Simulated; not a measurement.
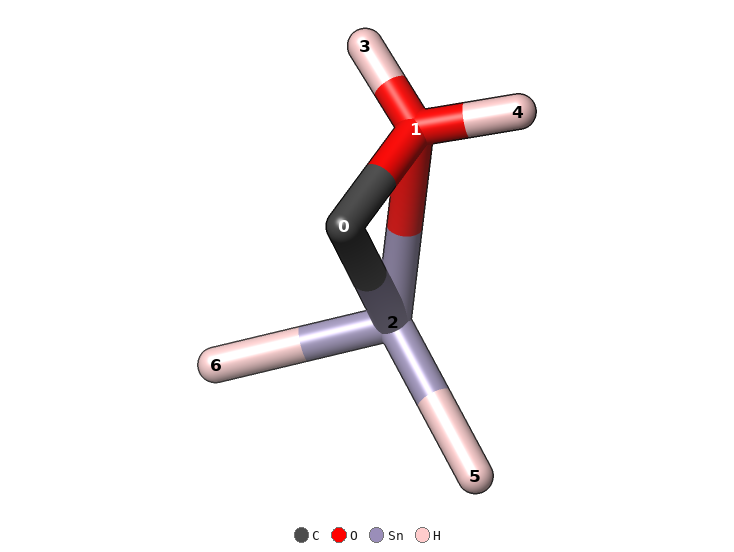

The structure as it stands in the input. Atoms are numbered from 0, in the order of the input.

Input file:

```yaml
crystal:
  periodic: [false, false, false]
  atoms:
    - {symbol: C, position_ang: [-0.297181, -1.075174, 0.472595]}
    - {symbol: O, position_ang: [-0.825642, -0.508247, -0.572298]}
    - {symbol: Sn, position_ang: [0.739621, 0.859498, 0.205045]}
    - {symbol: H, position_ang: [-0.586608, -0.815562, -1.460735]}
    - {symbol: H, position_ang: [-1.697230, -0.088025, -0.504119]}
    - {symbol: H, position_ang: [0.432620, 1.423656, 1.795040]}
    - {symbol: H, position_ang: [2.317572, 0.189002, 0.172303]}
basis:
  gaussian: {orbitals: def2-SVP}
hamiltonian: {xc: pbe, dispersion: d4}
relax: {f_tol: 0.03, max_steps: 250}
```

It was started with:

```sh
dft run in.yaml --threads 2 --pin off --events-out ev --progress --plain --max-ram 4352MiB
```

Result (its end):

```
mean field -8970.28560263 eV, -329.6519156187 hartree, gradient 2.2e-5 eV, S^2 0.000000; 1 other end points of the search recorded, 0 dependent functions left out
the calculation of the forces begins
reference -8970.28564100 eV, -329.6519170288 hartree; 20, 20 occupied and 54, 54 virtual orbitals, 824 factors
Total energy: -8970.39495242 eV, -329.6559341493 hartree
Atom 0 at    -0.268406    -1.301390     0.111183 Å, force    -0.001899    -0.006120    -0.003614 eV/Å
Atom 1 at    -1.161585    -1.293089    -0.848603 Å, force     0.002984    -0.007194     0.006498 eV/Å
Atom 2 at     0.539361     0.801865     0.351238 Å, force    -0.005134    -0.009318    -0.003686 eV/Å
Atom 3 at    -1.506131    -2.214758    -0.956687 Å, force    -0.004147     0.004813    -0.001951 eV/Å
Atom 4 at    -0.115434     2.092987    -0.620571 Å, force    -0.001373     0.010858    -0.004620 eV/Å
Atom 5 at     0.352272     1.211927     2.025421 Å, force    -0.000723     0.002684     0.006434 eV/Å
Atom 6 at     2.243074     0.687605     0.045850 Å, force     0.010292     0.004276     0.000939 eV/Å
Dipole moment:    -0.356743    -0.279900    -0.295731 e Å
```

Timing: the run behind this (7 atoms in its input) took 28 s on 2 threads of Arm Neoverse V2. The host was shared with other jobs. The program was a development build.
